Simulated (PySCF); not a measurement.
NMR shielding calculation of C$_{5}$H$_{7}$NS

C$_{5}$H$_{7}$NS, SMILES C#CC(=S)N(C)C, computed with GIAO PBE0/pcSseg-1 NMR shielding, non-relativistic, gas phase (PySCF 2.14.0).

The geometry comes from this level: GFN2-xTB. Figures and captions count atoms from 1; the log counts them from 0 in places.

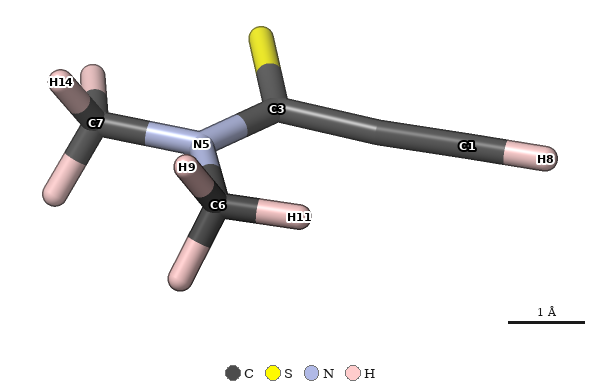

The structure as given in the input (stick view, seen at a tilt; atoms are numbered from 1 in the order of the input). Bond lengths as drawn: C–C 1.20 to 1.41 Å, C–H 1.05 to 1.09 Å, C–N 1.34 to 1.44 Å and C–S 1.66 Å.

## Results in brief

```tsv
quantity	value
outcome	converged
total energy	−647.118776 hartree
HOMO	−6.03 eV
LUMO	−1.68 eV
dipole moment	4.69 D
isotropic shielding, C	1.5 to 149.1 ppm
isotropic shielding, S	73.1 ppm
isotropic shielding, N	102.3 ppm
isotropic shielding, H	25.5 to 29.2 ppm
hardware	1 CPU thread, shared host
wall time	21 s
peak memory	0.74 GiB
```

## Input file
```
{"job": {"kind": "nmr", "xc": "PBE0", "basis": "pcSseg-1"}, "charge": 0, "multiplicity": 1}
C      2.816968    -1.080459     0.412869
C      1.866066    -0.352765     0.298371
C      0.862312     0.636775     0.193871
S      1.348352     2.208557     0.391731
N     -0.400407     0.258980    -0.053533
C     -0.781881    -1.119294    -0.219374
C     -1.467561     1.216050    -0.169235
H      3.637064    -1.727466     0.510240
H     -1.523575    -1.396150     0.535025
H     -1.223030    -1.268811    -1.208674
H      0.088307    -1.764283    -0.116703
H     -1.065206     2.217615    -0.025817
H     -1.926711     1.149457    -1.158463
H     -2.231375     1.021321     0.587527
```

The first line tells a small driver script what to run in PySCF; the rest is the geometry in Å.

Launch command:
```bash
OMP_NUM_THREADS=1 python <driver script> task.json out
```

## Log
```
coarse grid: 12456 points
cycle   1  E = -647.0010619034  dE =  1.076e+00  |g| = 4.923e-01  |ddm| = 3.590e+00
cycle   2  E = -646.8140074669  dE =  1.871e-01  |g| = 9.817e-01  |ddm| = 1.916e+00
cycle   3  E = -647.0677216096  dE = -2.537e-01  |g| = 1.584e-01  |ddm| = 1.401e+00
cycle   4  E = -647.0739103387  dE = -6.189e-03  |g| = 5.352e-02  |ddm| = 2.547e-01
cycle   5  E = -647.0744075203  dE = -4.972e-04  |g| = 3.280e-02  |ddm| = 7.209e-02
cycle   6  E = -647.0746632306  dE = -2.557e-04  |g| = 6.114e-03  |ddm| = 2.816e-02
cycle   7  E = -647.0746734518  dE = -1.022e-05  |g| = 2.034e-03  |ddm| = 8.767e-03
cycle   8  E = -647.0746743623  dE = -9.105e-07  |g| = 5.442e-04  |ddm| = 2.444e-03
final grid: 116384 points
cycle   9  E = -647.1187501767  dE = -2.181e-05  |g| = 9.660e-03  |ddm| = 4.941e-02
cycle  10  E = -647.1186819480  dE =  6.823e-05  |g| = 1.800e-02  |ddm| = 3.497e-02
cycle  11  E = -647.1187741575  dE = -9.221e-05  |g| = 2.912e-03  |ddm| = 2.687e-02
cycle  12  E = -647.1187760281  dE = -1.871e-06  |g| = 5.195e-04  |ddm| = 2.605e-03
cycle  13  E = -647.1187760901  dE = -6.202e-08  |g| = 2.752e-04  |ddm| = 7.612e-04
cycle  14  E = -647.1187761076  dE = -1.752e-08  |g| = 7.226e-05  |ddm| = 2.384e-04
cycle  15  E = -647.1187761088  dE = -1.233e-09  |g| = 2.946e-05  |ddm| = 1.056e-04
cycle  16  E = -647.1187761090  dE = -1.954e-10  |g| = 5.685e-06  |ddm| = 2.874e-05
```

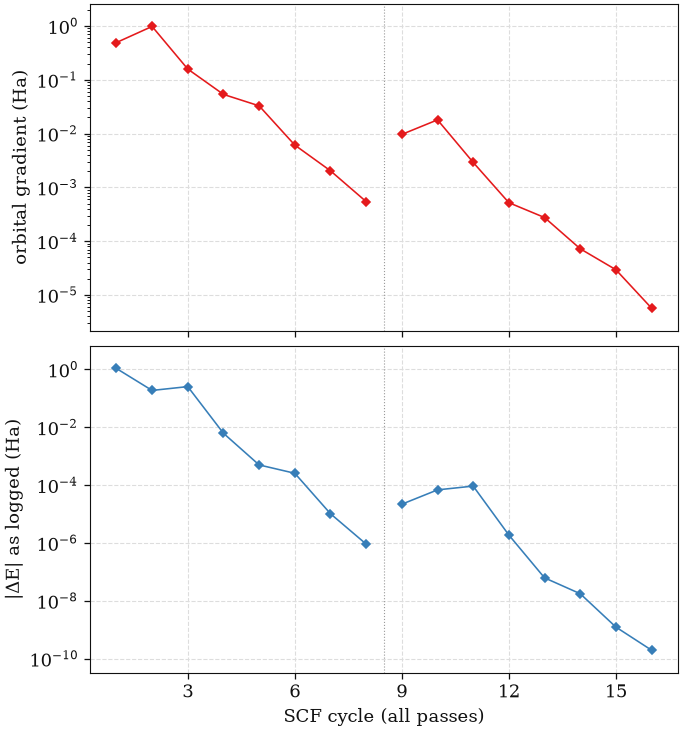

Convergence of the self-consistent field: orbital gradient and size of the energy change against the SCF cycle. The dotted line marks the change from a coarse to the final integration grid. The first 8 cycles use a coarse grid, the final grid takes over at cycle 9, and the field converges after 16 cycles in all.

```
converged SCF energy = -647.1187761090

GIAO shielding tensors (ppm)
atom      isotropic    diamagn.    paramagn.     s11        s22        s33       span
  0 C       83.908     257.882    -173.974     25.344     51.637    174.743    149.399
  1 C      106.830     253.815    -146.986     -3.497     16.306    307.679    311.176
  2 C        1.501     250.780    -249.279   -137.041     34.023    107.522    244.562
  3 S       73.059    1055.275    -982.216   -477.090     84.059    612.208   1089.298
  4 N      102.300     330.539    -228.239    -45.135    165.607    186.430    231.565
  5 C      144.391     246.808    -102.417    124.369    124.989    183.816     59.447
  6 C      149.086     244.747     -95.661    122.609    143.368    181.282     58.673
  7 H       27.766      33.597      -5.831     23.951     24.711     34.635     10.684
  8 H       28.771      29.714      -0.943     25.004     26.370     34.939      9.935
  9 H       28.773      29.713      -0.940     24.999     26.381     34.940      9.941
 10 H       27.108      30.043      -2.936     21.749     28.841     30.733      8.984
 11 H       25.503      28.486      -2.984     18.755     28.044     29.709     10.953
 12 H       29.237      28.688       0.549     24.637     27.223     35.850     11.213
 13 H       29.236      28.691       0.545     24.635     27.224     35.847     11.212
```

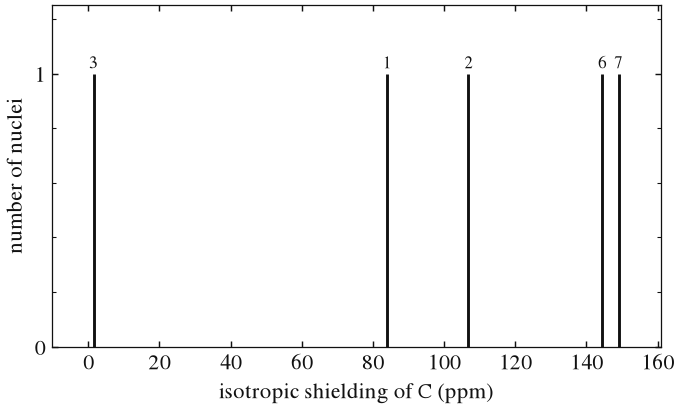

Isotropic shieldings of the carbon nuclei in this fixed geometry, labelled by atom number; shielding grows to the right, so chemical shift grows to the left. The least shielded is C3 (1.5 ppm), the most shielded C7 (149.1 ppm).

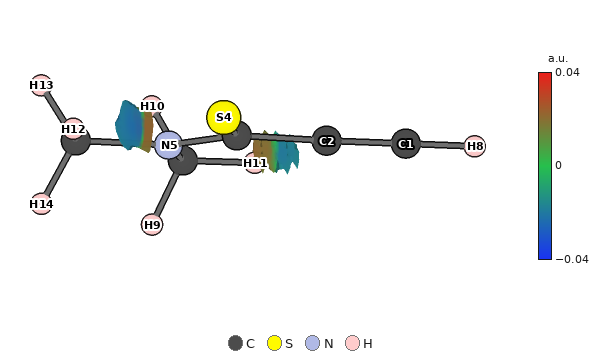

Non-covalent interaction (NCI) plot: the surface where the reduced density gradient is 0.4, for densities under 0.05 a.u., coloured by sign(λ₂)ρ; seen from the side.

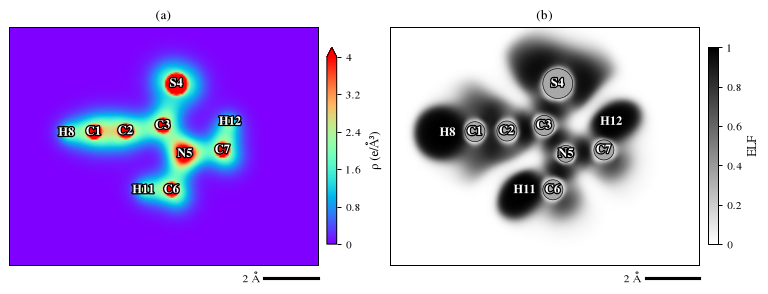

(a) electron density; (b) ELF on the plane of atoms C6, N5 and C7. Grey discs, where drawn, cover atomic cores. The section cuts through C, S, N and H sites. C–C (1.20 Å): ρ at the midpoint is about 2.7 e/Å³; the ELF peaks at about 0.85 between the atoms (a double or triple bond). C–N (1.44 Å): ρ at the midpoint is about 2 e/Å³; the ELF peaks at about 0.95 between the atoms, as expected for localised, shared-pair bonding.

Hardware used: one thread of AMD EPYC 7R13. The machine was shared with other jobs.
